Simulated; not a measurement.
# Structure of KLuSe₂

KLuSe₂, tetragonal, space group P4̄m2 (No. 115), with a = 4.345 Å and c = 7.664 Å. This is the relaxed structure, by PBEsol.

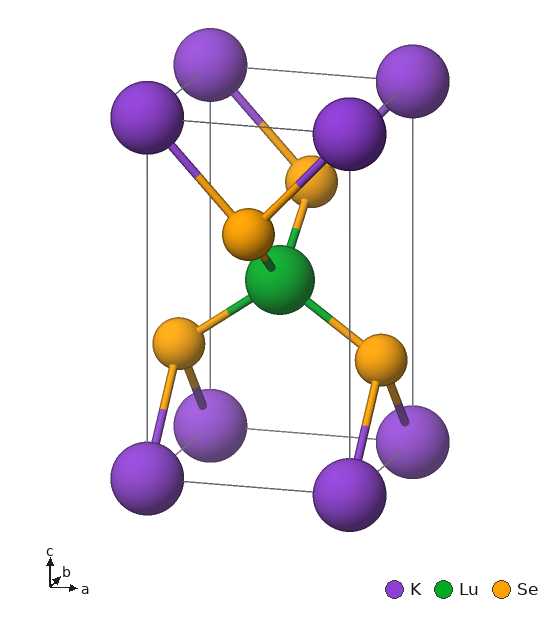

An atom on a face belongs half to this cell, one on an edge a quarter and one at a corner an eighth, since the neighbouring cells share it. That gives:

| element | place | drawn | share of each | atoms |
| --- | --- | --- | --- | --- |
| K | at a corner | 8 | 1/8 | 1 |
| Lu | inside | 1 | 1 | 1 |
| Se | on a face | 4 | 1/2 | 2 |

So the cell holds 1 K, 1 Lu and 2 Se, which is one formula unit of KLuSe₂.

Its volume is 144.71 Å³ and the atoms in it weigh 372.01 u, so the density is 372.01 × 1.6605 / 144.71 = 4.27 g/cm³.

The structure was constructed for the calculation and doesn't come from an experiment.

Run time: 15 s on 2 threads of Intel Xeon 6975P-C (Granite Rapids), shared host (cell relaxation, PBEsol, KLuSe2, 4 atoms, k-mesh 6×6×4, cutoff 420 eV).
